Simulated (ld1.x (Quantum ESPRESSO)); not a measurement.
# Pseudopotential generation for Yb

System: ytterbium (Yb, Z = 70), core [Xe], reference valence 4f14 5d0 6s1.5 6p0 (an ion of charge +0.5), valence charge 16.
Method: PAW potential, PBE, scalar-relativistic, made with ld1.x (Quantum ESPRESSO) 7.5.

## Input file
```
 &input
   title='Yb', zed=70., rel=1, dft='PBE', iswitch=3,
   config='[Xe] 4f14 5d0 6s1.5 6p0',
   nld=4, rlderiv=4.20, eminld=-2.0, emaxld=5.0, deld=0.02
 /
 &inputp
   pseudotype=3, lpaw=.true., tm=.true., lloc=-2, rcloc=1.00,
   nlcc=.false.,
   which_augfun='BESSEL', rmatch_augfun=0.65,
   file_pseudopw='Yb.UPF', file_wfcaegen='ae.wfc', file_wfcncgen='nc.wfc', file_beta='beta', file_chi='chi', file_wfcusgen='us.wfc'
 /
8
6S  1  0   1.50   0.00  1.90  2.45  0.0
6S  1  0   0.00   0.05  1.90  2.45  0.0
6P  2  1   0.00   0.00  3.30  3.65  0.0
6P  2  1   0.00   4.10  3.30  3.65  0.0
5D  3  2   0.00   0.00  3.55  3.85  0.0
5D  3  2   0.00   0.10  3.55  3.85  0.0
4F  4  3  14.00   0.00  0.60  0.70  0.0
4F  4  3   0.00   0.20  0.60  0.70  0.0
 &test
   configts(1)='4f14 5d0 6s1.5 6p0'
 /
```

Command:
```bash
ld1.x < Yb.in > Yb.out
```

## Log
```
     Program LD1 v.7.5
     --------------------------- All-electron run ----------------------------

     Yb
     scalar relativistic calculation

     atomic number is 70.00
     dft =PBE   lsd =0 sic =0 latt =0  beta=0.20 tr2=1.0E-14
     Exchange-correlation= PBE
                           (   1   4   3   4   0   0   0)
     mesh =1269 r(mesh) =  99.63413 a.u. xmin = -7.00 dx = 0.01250
     1 Ry =  13.60569312 eV, c = 137.03599908

     n l     nl                  e(Ry)          e(Ha)          e(eV)
     1 0     1S 1( 2.00)     -4501.7205     -2250.8603    -61249.0282
     2 0     2S 1( 2.00)      -762.8906      -381.4453    -10379.6560
     2 1     2P 1( 6.00)      -672.3241      -336.1621     -9147.4356
     3 0     3S 1( 2.00)      -172.1352       -86.0676     -2342.0187
     3 1     3P 1( 6.00)      -144.8395       -72.4198     -1970.6423
     4 0     4S 1( 2.00)       -34.0525       -17.0262      -463.3074
     4 1     4P 1( 6.00)       -25.0954       -12.5477      -341.4406
     3 2     3D 1(10.00)      -111.6332       -55.8166     -1518.8472
     5 0     5S 1( 2.00)        -4.2747        -2.1374       -58.1608
     5 1     5P 1( 6.00)        -2.2532        -1.1266       -30.6563
     4 2     4D 1(10.00)       -13.3124        -6.6562      -181.1250
     4 3     4F 1(14.00)        -0.4567        -0.2283        -6.2137
     5 2     5D 1( 0.00)        -0.2492        -0.1246        -3.3911
     6 0     6S 1( 1.50)        -0.4780        -0.2390        -6.5038
     6 1     6P 1( 0.00)        -0.2363        -0.1181        -3.2146

     final scf error:  7.7E-15 reached in  44 iterations

     Etot =  -28119.427341 Ry,  -14059.713670 Ha, -382584.299193 eV

     Ekin =   30648.071115 Ry,   15324.035558 Ha,  416988.250406 eV
     Encl =  -69207.999320 Ry,  -34603.999660 Ha, -941622.800399 eV
     Eh   =   11025.918303 Ry,    5512.959152 Ha,  150015.260836 eV
     Exc  =    -585.417440 Ry,    -292.708720 Ha,   -7965.010036 eV

     normalization and overlap integrals

     s(1S/1S) =  1.000000  <r> =   0.0197  <r2> =    0.0005  r(max) =   0.0123
     s(2S/2S) =  1.000000  <r> =   0.0833  <r2> =    0.0082  r(max) =   0.0708
     s(2P/2P) =  1.000000  <r> =   0.0741  <r2> =    0.0067  r(max) =   0.0572
     s(3S/3S) =  1.000000  <r> =   0.2167  <r2> =    0.0537  r(max) =   0.1997
     s(3P/3P) =  1.000000  <r> =   0.2162  <r2> =    0.0542  r(max) =   0.1972
     s(4S/4S) =  1.000000  <r> =   0.4879  <r2> =    0.2688  r(max) =   0.4557
     s(4P/4P) =  1.000000  <r> =   0.5182  <r2> =    0.3057  r(max) =   0.4790
     s(3D/3D) =  1.000000  <r> =   0.1961  <r2> =    0.0451  r(max) =   0.1595
     s(5S/5S) =  1.000000  <r> =   1.2082  <r2> =    1.6466  r(max) =   1.0661
     s(5P/5P) =  1.000000  <r> =   1.4495  <r2> =    2.4013  r(max) =   1.2386
     s(4D/4D) =  1.000000  <r> =   0.5601  <r2> =    0.3644  r(max) =   0.4912
     s(4F/4F) =  1.000000  <r> =   0.7888  <r2> =    0.8737  r(max) =   0.4851
     s(5D/5D) =  1.000000  <r> =   3.1511  <r2> =   12.5242  r(max) =   2.0168
     s(6S/6S) =  1.000000  <r> =   3.7167  <r2> =   15.6759  r(max) =   3.1629
     s(6P/6P) =  1.000000  <r> =   5.1170  <r2> =   29.8246  r(max) =   4.3232

     ------------------------ End of All-electron run ------------------------

     --------------------- Generating PAW atomic setup --------------------

      Generating local potential from pseudized AE potential:
      Matching radius rcloc =   1.0000
      Enforcing V''(0)=0 (lloc=-2)

      Local pseudo, rcloc= 1.002 Estimated cut-off energy=    31.71 Ry

      Computing core charge for PAW:

       r > 0.60 : true rho core
       r < 0.60 : rho core = a sin(br)/r    a=  92.55  b=   4.16

      Integrated core pseudo-charge :  27.54
      Wfc-us  6S rcutus= 2.463  Estimated cut-off energy=    19.55 Ry
      Wfc-us  6S rcutus= 2.463  Estimated cut-off energy=     7.07 Ry
      Wfc-us  6P rcutus= 3.675  Estimated cut-off energy=     5.34 Ry
      Wfc-us  6P rcutus= 3.675  Estimated cut-off energy=     6.65 Ry
      Wfc-us  5D rcutus= 3.863  Estimated cut-off energy=     7.71 Ry
      Wfc-us  5D rcutus= 3.863  Estimated cut-off energy=    12.67 Ry
      Wfc-us  4F rcutus= 0.706  Estimated cut-off energy=   311.92 Ry
      Wfc-us  4F rcutus= 0.706  Estimated cut-off energy=   314.37 Ry

     Required augmentation: BESSEL   radius:    0.650000
     Suggested rho cutoff for augmentation: 360.62 Ry

     Estimated PAW energy = -782.944986 Ryd

     The PAW screened D coefficients
     7.89821     0.32197     0.00000     0.00000     0.00000     0.00000
     0.00000     0.00000
     0.32197     0.29180     0.00000     0.00000     0.00000     0.00000
     0.00000     0.00000
     0.00000     0.00000     0.13518     0.62508     0.00000     0.00000
     0.00000     0.00000
     0.00000     0.00000     0.62508     3.53450     0.00000     0.00000
     0.00000     0.00000
     0.00000     0.00000     0.00000     0.00000    -0.12808    -0.01975
     0.00000     0.00000
     0.00000     0.00000     0.00000     0.00000    -0.01975     0.00604
     0.00000     0.00000
     0.00000     0.00000     0.00000     0.00000     0.00000     0.00000
   -14.46435    -9.71574
     0.00000     0.00000     0.00000     0.00000     0.00000     0.00000
    -9.71574    -6.52679

     The PAW descreened D coefficients (US)
   -10.06130     1.93305     0.00000     0.00000     0.00000     0.00000
     0.00000     0.00000
     1.93305     1.30282     0.00000     0.00000     0.00000     0.00000
     0.00000     0.00000
     0.00000     0.00000    -0.74356    -6.79227     0.00000     0.00000
     0.00000     0.00000
     0.00000     0.00000    -6.79227   -44.20979     0.00000     0.00000
     0.00000     0.00000
     0.00000     0.00000     0.00000     0.00000    14.02790     7.87056
     0.00000     0.00000
     0.00000     0.00000     0.00000     0.00000     7.87056     3.93419
     0.00000     0.00000
     0.00000     0.00000     0.00000     0.00000     0.00000     0.00000
    -9.05397    -6.08009
     0.00000     0.00000     0.00000     0.00000     0.00000     0.00000
    -6.08009    -3.98709

     ------------------- End of pseudopotential generation -------------------

     --------------------------- All-electron run ----------------------------

     Yb
     scalar relativistic calculation

     atomic number is 70.00
     dft = SLA  PW   PBX  PBC   lsd =0 sic =0 latt =0  beta=0.20 tr2=1.0E-14
     Exchange-correlation=  SLA  PW   PBX  PBC
                           (   1   4   3   4   0   0   0)
     mesh =1269 r(mesh) =  99.63413 a.u. xmin = -7.00 dx = 0.01250
     1 Ry =  13.60569312 eV, c = 137.03599908

     n l     nl                  e(Ry)          e(Ha)          e(eV)
     1 0     1S 1( 2.00)     -4501.7205     -2250.8603    -61249.0282
     2 0     2S 1( 2.00)      -762.8906      -381.4453    -10379.6560
     2 1     2P 1( 6.00)      -672.3241      -336.1621     -9147.4356
     3 0     3S 1( 2.00)      -172.1352       -86.0676     -2342.0187
     3 1     3P 1( 6.00)      -144.8395       -72.4198     -1970.6423
     4 0     4S 1( 2.00)       -34.0525       -17.0262      -463.3074
     4 1     4P 1( 6.00)       -25.0954       -12.5477      -341.4406
     3 2     3D 1(10.00)      -111.6332       -55.8166     -1518.8472
     5 0     5S 1( 2.00)        -4.2747        -2.1374       -58.1608
     5 1     5P 1( 6.00)        -2.2532        -1.1266       -30.6563
     4 2     4D 1(10.00)       -13.3124        -6.6562      -181.1250
     4 3     4F 1(14.00)        -0.4567        -0.2283        -6.2137
     5 2     5D 1( 0.00)        -0.2492        -0.1246        -3.3911
     6 0     6S 1( 1.50)        -0.4780        -0.2390        -6.5038
     6 1     6P 1( 0.00)        -0.2363        -0.1181        -3.2146

     final scf error:  7.7E-15 reached in  44 iterations

     Etot =  -28119.427341 Ry,  -14059.713670 Ha, -382584.299193 eV

     Ekin =   30648.071115 Ry,   15324.035558 Ha,  416988.250406 eV
     Encl =  -69207.999320 Ry,  -34603.999660 Ha, -941622.800399 eV
     Eh   =   11025.918303 Ry,    5512.959152 Ha,  150015.260836 eV
     Exc  =    -585.417440 Ry,    -292.708720 Ha,   -7965.010036 eV

     normalization and overlap integrals

     s(1S/1S) =  1.000000  <r> =   0.0197  <r2> =    0.0005  r(max) =   0.0123
     s(2S/2S) =  1.000000  <r> =   0.0833  <r2> =    0.0082  r(max) =   0.0708
     s(2P/2P) =  1.000000  <r> =   0.0741  <r2> =    0.0067  r(max) =   0.0572
     s(3S/3S) =  1.000000  <r> =   0.2167  <r2> =    0.0537  r(max) =   0.1997
     s(3P/3P) =  1.000000  <r> =   0.2162  <r2> =    0.0542  r(max) =   0.1972
     s(4S/4S) =  1.000000  <r> =   0.4879  <r2> =    0.2688  r(max) =   0.4557
     s(4P/4P) =  1.000000  <r> =   0.5182  <r2> =    0.3057  r(max) =   0.4790
     s(3D/3D) =  1.000000  <r> =   0.1961  <r2> =    0.0451  r(max) =   0.1595
     s(5S/5S) =  1.000000  <r> =   1.2082  <r2> =    1.6466  r(max) =   1.0661
     s(5P/5P) =  1.000000  <r> =   1.4495  <r2> =    2.4013  r(max) =   1.2386
     s(4D/4D) =  1.000000  <r> =   0.5601  <r2> =    0.3644  r(max) =   0.4912
     s(4F/4F) =  1.000000  <r> =   0.7888  <r2> =    0.8737  r(max) =   0.4851
     s(5D/5D) =  1.000000  <r> =   3.1511  <r2> =   12.5242  r(max) =   2.0168
     s(6S/6S) =  1.000000  <r> =   3.7167  <r2> =   15.6759  r(max) =   3.1629
     s(6P/6P) =  1.000000  <r> =   5.1170  <r2> =   29.8246  r(max) =   4.3232

     ------------------------ End of All-electron run ------------------------

     Computing logarithmic derivative in   4.19031

       Warning: n=1, l=0 expected 0 nodes, found 1
       Setting wfc to zero for this iteration
       (This warning will only be printed once per wavefunction)

       Zero norm: self consistency problem; state:  3 (l=  0, j=0.0)
       Zero norm: self consistency problem; state:  3 (l=  0, j=0.0)
       Zero norm: self consistency problem; state:  3 (l=  0, j=0.0)

       Warning: n=4, l=3 expected 0 nodes, found 1
       Setting wfc to zero for this iteration
       (This warning will only be printed once per wavefunction)

       Zero norm: self consistency problem; state:  1 (l=  3, j=0.0)
       Zero norm: self consistency problem; state:  3 (l=  0, j=0.0)
       Zero norm: self consistency problem; state:  3 (l=  0, j=0.0)
       Zero norm: self consistency problem; state:  3 (l=  0, j=0.0)
       Zero norm: self consistency problem; state:  1 (l=  3, j=0.0)

 %%%%%%%%%%%%%%%%%%%%%%%%%%%%%%%%%%%%%%%%%%%%%%%%%%%%%%%%%%%%%%%%%%%%%%%%%%%%%%
     Error in routine new_paw_hamiltonian (1):
     negative rho
 %%%%%%%%%%%%%%%%%%%%%%%%%%%%%%%%%%%%%%%%%%%%%%%%%%%%%%%%%%%%%%%%%%%%%%%%%%%%%%

     stopping ...
```

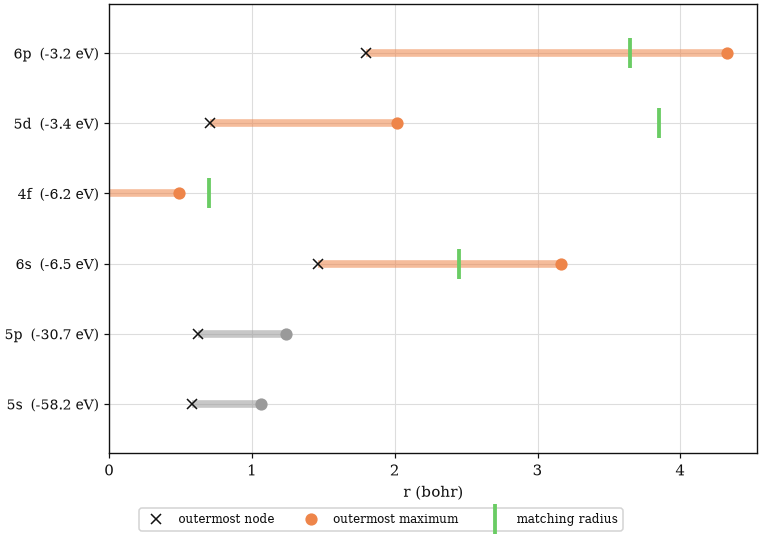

*Outer shells of the all-electron reference atom: each bar runs from the outermost node (or the nucleus) to the outermost maximum of u(r); the tick is the radius chosen for the pseudo-wave. Shells without a tick have no pseudo-wave of their own. Levels, nodes and maxima are from ld1.x, scalar-relativistic.*

- Radii against the shells: 6s: 2.45 bohr, between node and maximum; 4f: 0.70 bohr, outside the maximum; 5d: 3.85 bohr, outside the maximum; 6p: 3.65 bohr, between node and maximum.

## Outcome

- outcome: ended with an error
- hardware: 1 CPU thread, shared host
- wall time: 1.3 s

## Diagnosis

The generator stopped with the message “new_paw_hamiltonian: negative rho”. In words: the spherical valence density built from the smooth waves and the augmentation charge turned negative at some radius.
